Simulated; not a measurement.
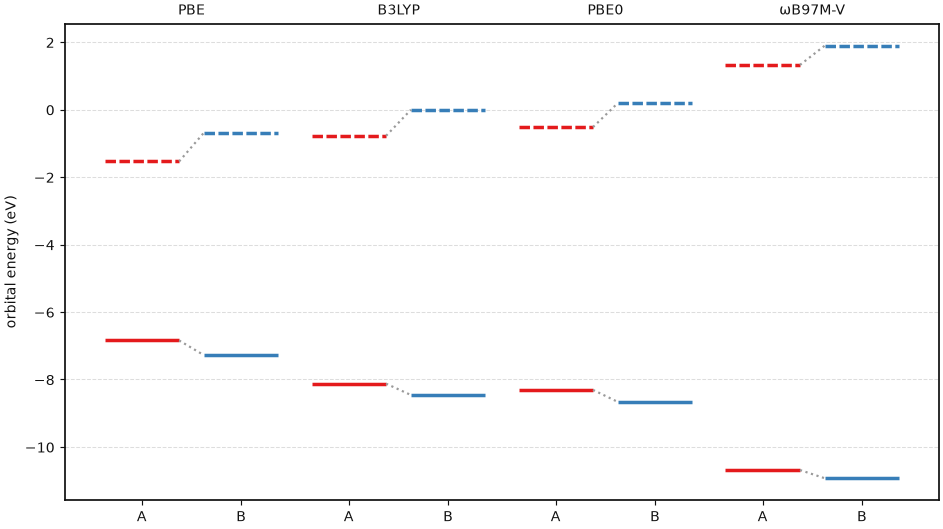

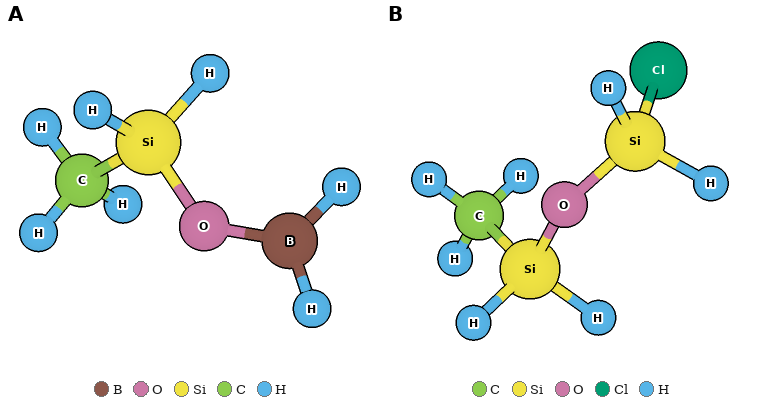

One change: A, CH₇BOSi (SMILES BO[SiH2]C), becomes B, CH₇ClOSi₂ (SMILES C[SiH2]O[SiH2]Cl). BH₂ on O is replaced by SiH₂Cl (bound through Si). HOMO (solid) and LUMO (dashed) computed in def2-TZVPP at PBE0-D4/def2-TZVP geometries, both minima by their frequencies, gas phase. Empty levels above zero depend strongly on the basis.

### What does the change do to HOMO and LUMO?

PBE: the HOMO falls by 0.44 eV, the LUMO rises by 0.85 eV, and the separation goes from 5.31 to 6.60 eV. B3LYP: the HOMO falls by 0.34 eV, the LUMO rises by 0.77 eV, and the separation goes from 7.35 to 8.46 eV. PBE0: the HOMO falls by 0.36 eV, the LUMO rises by 0.71 eV, and the separation goes from 7.79 to 8.86 eV. ωB97M-V: the HOMO falls by 0.24 eV, the LUMO rises by 0.57 eV, and the separation goes from 12.01 to 12.83 eV.

### Do the functionals agree on the effect?

They agree on the direction for both levels; the HOMO shift lies between −0.44 and −0.24 eV and the LUMO shift between 0.57 and 0.85 eV, while the separations themselves differ by up to 6.7 eV between functionals.

Note: one conformer of each flexible molecule.
